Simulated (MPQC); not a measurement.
# BPH2O (SMILES B1OP1): levels of theory compared

Aim: a comparison of 4 runs (HF/STO-3G, HF/def2-SVP, HF/def2-TZVP, PBE0/def2-SVP) of BPH2O. 

The results are computed with MPQC 2.3.1.

## 1. The structure to begin with

The species is BPH2O (5 atoms), meant as a singlet with charge 0. SMILES: `B1OP1`. The coordinates come from a GFN2-xTB relaxation.

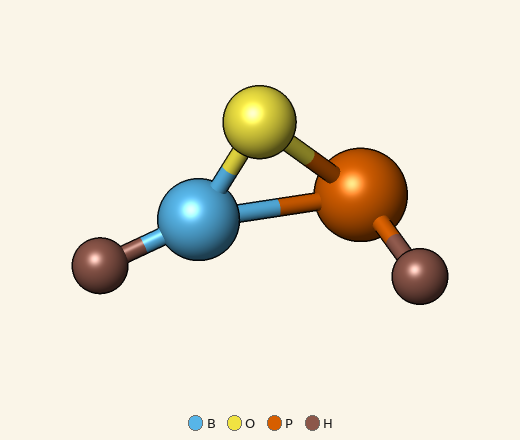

The structure, seen from a chosen angle (boron blue, oxygen yellow, phosphorus orange, hydrogen brown).

## 2. Energy and gradient at HF/STO-3G (run 1)

Input file mol.in:

```
% BH2OP
molecule<Molecule>: (
    symmetry = c1
    unit = angstrom
    { atoms geometry } = {
        B  [ -0.384420    -0.557600    -0.274620 ]
        O  [ -0.777600     0.165150     0.751770 ]
        P  [ 0.263110     1.172990    -0.251120 ]
        H  [ -0.555180    -1.629330    -0.659630 ]
        H  [ 1.454100     0.848790     0.433600 ]
    }
)
basis<GaussianBasisSet>: (
    name = "STO-3G"
    molecule = $:molecule
    basisdir = "."
    puream = yes
)
mpqc: (
    checkpoint = no
    savestate = no
    restart = no
    do_energy = yes
    do_gradient = yes
    optimize = no
    mole<CLHF>: (
        molecule = $:molecule
        basis = $:basis
        total_charge = 0
        memory = 1000000000
        print_evals = yes
        print_npa = yes
        maxiter = 120
        value_accuracy = 1e-08
        guess_wavefunction<CLHF>: (
            molecule = $:molecule
            total_charge = 0
            memory = 1000000000
            value_accuracy = 1e-3
            basis<GaussianBasisSet>: (
                name = "STO-3G"
                molecule = $:molecule
            )
        )
    )
)
```

The basis set STO-3G is read from a file made from the Basis Set Exchange's data (not shown).

Run with:

```
$ mpqc mol.in > mol.out
```

Log:

```text
MPQC: Massively Parallel Quantum Chemistry
[...]
      CLSCF::init: total charge = 0
[...]
      nbasis = 21
[...]
      iter     1 energy = -435.5805930165 delta = 4.68254e-01
[...]
  LUMO is    16   A =   0.300185
  total scf energy = -436.2826160496
[...]
Value of the MolecularEnergy: -436.2826160496
  Gradient of the MolecularEnergy:
      1   -0.0001049409
      2   -0.0114166522
      3   -0.0015444566
      4    0.0021969856
      5    0.0042873606
      6   -0.0027616460
      7   -0.0102947031
      8    0.0117177645
      9   -0.0013117702
     10   -0.0010687409
     11   -0.0002442001
     12    0.0007835034
[...]
      symmetry = c1
[...]
```

Wall time 0.22 s (1 thread of Arm Neoverse V2, shared host).

## 3. Energy and gradient at HF/def2-SVP (run 2)

Input file run.in:

```
% BH2OP
molecule<Molecule>: (
  symmetry = c1
  unit = angstrom
  { atoms geometry } = {
    B  [ -0.384420      -0.557600      -0.274620 ]
    O  [ -0.777600       0.165150       0.751770 ]
    P  [ 0.263110       1.172990      -0.251120 ]
    H  [ -0.555180      -1.629330      -0.659630 ]
    H  [ 1.454100       0.848790       0.433600 ]
  }
)
basis<GaussianBasisSet>: (
  name = "def2-SVP"
  molecule = $:molecule
  basisdir = "."
  puream = yes
)
mpqc: (
  checkpoint = no
  savestate = no
  restart = no
  do_energy = yes
  do_gradient = yes
  optimize = no
  mole<CLHF>: (
    molecule = $:molecule
    basis = $:basis
    total_charge = 0
    memory = 1000000000
    print_evals = yes
    print_npa = yes
    maxiter = 120
    value_accuracy = 1e-08
    guess_wavefunction<CLHF>: (
      molecule = $:molecule
      total_charge = 0
      memory = 1000000000
      value_accuracy = 1e-3
      basis<GaussianBasisSet>: (
        name = "STO-3G"
        molecule = $:molecule
      )
    )
  )
)
```

The basis set def2-SVP is read from a file made from the Basis Set Exchange's data (not shown).

Run with:

```
$ mpqc run.in > run.out
```

Log:

```text
MPQC: Massively Parallel Quantum Chemistry
[...]
      CLSCF::init: total charge = 0
[...]
      nbasis = 21
[...]
      iter     1 energy = -435.5805930165 delta = 4.68254e-01
[...]
  LUMO is    16   A =   0.111008
  total scf energy = -441.2528846433
[...]
Value of the MolecularEnergy: -441.2528846433
  Gradient of the MolecularEnergy:
      1    0.0065502628
      2   -0.0138253438
      3   -0.0141220462
      4    0.0012145405
      5    0.0078510180
      6    0.0079261842
      7   -0.0055457157
      8   -0.0098411869
      9   -0.0009835284
     10    0.0027012042
     11    0.0189879812
     12    0.0063975961
[...]
      symmetry = c1
[...]
```

Wall time 3.3 s (1 thread of Arm Neoverse V2, shared host); peak memory 0.2 GiB.

Run 3 isn't shown in full; the table further down has it.

## 4. Energy and gradient at PBE0/def2-SVP (run 4)

Input file run.in:

```
% BH2OP
molecule<Molecule>: (
   symmetry = c1
   unit = angstrom
   { atoms geometry } = {
      B  [ -0.384420    -0.557600    -0.274620 ]
      O  [ -0.777600     0.165150     0.751770 ]
      P  [ 0.263110     1.172990    -0.251120 ]
      H  [ -0.555180    -1.629330    -0.659630 ]
      H  [ 1.454100     0.848790     0.433600 ]
   }
)
basis<GaussianBasisSet>: (
   name = "def2-SVP"
   molecule = $:molecule
   basisdir = "."
   puream = yes
)
mpqc: (
   checkpoint = no
   savestate = no
   restart = no
   do_energy = yes
   do_gradient = yes
   optimize = no
   mole<CLKS>: (
      molecule = $:molecule
      basis = $:basis
      total_charge = 0
      memory = 1000000000
      print_evals = yes
      print_npa = yes
      maxiter = 120
      value_accuracy = 1e-08
      functional<SumDenFunctional>: (
         a0 = 0.25
         coefs = [ 0.75 1 ]
         funcs: [ <PBEXFunctional>: () <PBECFunctional>: () ]
      )
      integrator<RadialAngularIntegrator>: ( grid = xfine )
      guess_wavefunction<CLHF>: (
         molecule = $:molecule
         total_charge = 0
         memory = 1000000000
         value_accuracy = 1e-3
         basis<GaussianBasisSet>: (
            name = "3-21G"
            molecule = $:molecule
         )
      )
   )
)
```

The basis set def2-SVP is read from a file made from the Basis Set Exchange's data (not shown).

Run with:

```
$ mpqc run.in > run.out
```

Log:

```text
MPQC: Massively Parallel Quantum Chemistry
[...]
      CLSCF::init: total charge = 0
[...]
      nbasis = 35
[...]
      iter     1 energy = -437.0884978401 delta = 2.35037e-01
[...]
  Integrated electron density error = 0.000218631311
  iter     1 energy = -442.0821950833 delta = 1.64123e-01
  Integrated electron density error = -0.000069563174
  iter     2 energy = -442.1690178733 delta = 2.53243e-02
[...]
  Integrated electron density error = 0.000000352870
  iter    13 energy = -442.1910849392 delta = 1.01931e-07
  Integrated electron density error = 0.000000352870
  iter    14 energy = -442.1910849392 delta = 4.31349e-08
  Integrated electron density error = 0.000000352870
  iter    15 energy = -442.1910849392 delta = 1.17684e-08
[...]
  LUMO is    16   A =  -0.027148
  total scf energy = -442.1910849392
[...]
  Integrated electron density error = 0.000000351332
  Total Gradient:
[...]
Value of the MolecularEnergy: -442.1910849392
  Gradient of the MolecularEnergy:
      1   -0.0023422499
      2   -0.0130723539
      3   -0.0047049106
      4    0.0147268913
      5    0.0092424696
      6   -0.0118863417
      7   -0.0055664940
      8   -0.0203749555
      9    0.0125684127
     10    0.0043503357
     11    0.0234113722
     12    0.0073692849
[...]
        symmetry = c1
[...]
```

Run time: 22 s. Hardware: 1 thread of Arm Neoverse V2, shared host; peak memory 0.2 GiB.

## 5. The series

```
run          level  starting guess  integration grid  energy (Eh)  HOMO energy (eV)  LUMO energy (eV)  HOMO–LUMO gap (eV)  wall time
  1      HF/STO-3G          STO-3G                 –  -436.282616             -7.52              8.17               15.68     0.22 s
  2    HF/def2-SVP          STO-3G                 –  -441.252885            -10.19              3.02               13.21      3.3 s
  3   HF/def2-TZVP          STO-3G                 –  -441.497461            -10.15              2.44               12.59       36 s
  4  PBE0/def2-SVP           3-21G             xfine  -442.191085             -7.48             -0.74                6.74       22 s
```

## 6. Outcome

```
                       quantity          value
            run 4: total energy  -442.19108 Eh
             run 4: HOMO energy       -7.48 eV
             run 4: LUMO energy       -0.74 eV
           run 4: HOMO–LUMO gap        6.74 eV
run 4: largest force on an atom     1.282 eV/Å
```

**Reading.** The HOMO–LUMO gap runs from 6.74 eV (PBE0/def2-SVP) to 15.68 eV (HF/STO-3G). The two ends differ in method and basis. In run 1 the basis is minimal, so the values are rough. All runs together took 61 s, the longest 36 s.
